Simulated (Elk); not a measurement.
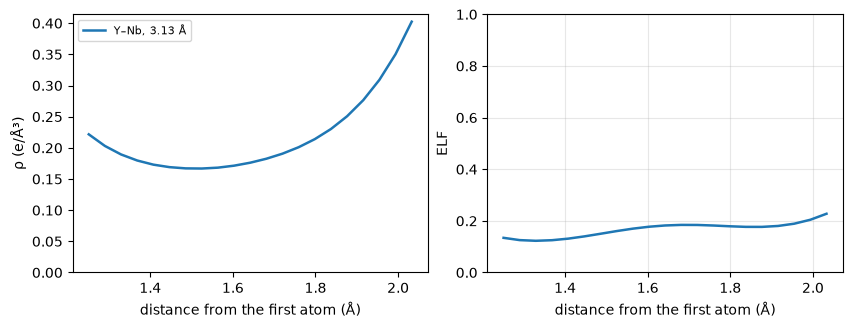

*YNb. Electron density and ELF along straight lines between neighbouring atoms. The curves leave out the atomic cores.*

Space group Pm-3m; a generated structure, not necessarily the stable one.

The calculation used Kohn-Sham DFT of a periodic cell, PBE, APW+lo converged (Elk 11.2.3 (patched build)).

```
CELL_PARAMETERS angstrom
3.61141 0.00000 0.00000
0.00000 3.61141 0.00000
0.00000 0.00000 3.61141
ATOMIC_POSITIONS crystal
Y 0.00000 0.00000 0.00000
Nb 0.50000 0.50000 0.50000
```

Q: What can be read from the curves?

A: Y–Nb (3.13 Å): ρ at the midpoint is about 0.17 e/Å³; the ELF is about 0.15 at the midpoint; no shared electron pair shows on this line.

The Elk run behind this (2 atoms in its input) took 47 s (wall time) on 2 threads of Arm Neoverse V1. Command: `OMP_NUM_THREADS=2 elk`. The host was shared with other jobs, which can slow a run.
